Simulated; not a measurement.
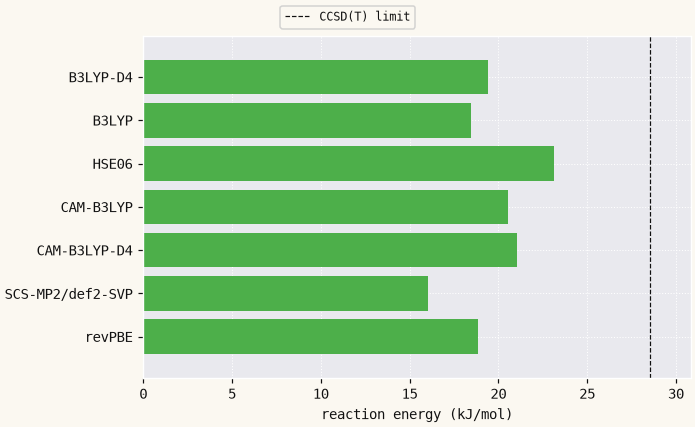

Electronic reaction energy of C₃H₅F₃ (FCC(F)CF) + SiH₄O (O[SiH3]) → CH₅FOSi (FCO[SiH3]) + C₂H₄F₂ (FCCF) (SMILES in brackets) at several levels (functionals in def2-TZVPP unless a basis is named), isolated molecules at PBE0-D4 triple-zeta geometries, minima by their frequencies, no zero-point or thermal terms. The line is frozen-core CCSD(T) at the basis limit (MP2 extrapolated from triple and quadruple zeta, plus CCSD(T) less MP2 in a smaller set). No dispersion term is added to B3LYP, HSE06, CAM-B3LYP and revPBE. The distance of SCS-MP2/def2-SVP to the limit includes basis error.

Question: What do zero-point energy and temperature add?

Answer: Zero-point change 3.0 kJ/mol; at 298.15 K and 1 bar the CCSD(T) limit plus thermal terms gives an enthalpy of reaction of 30.9 and a free energy of 29.9 kJ/mol (harmonic PBE0-D4 modes, ideal gas).

Question: What range do the values span, the line included?

Answer: From 16.0 kJ/mol (SCS-MP2/def2-SVP) to 28.5 kJ/mol (CCSD(T) limit).

Caveats: one conformer of each flexible molecule.
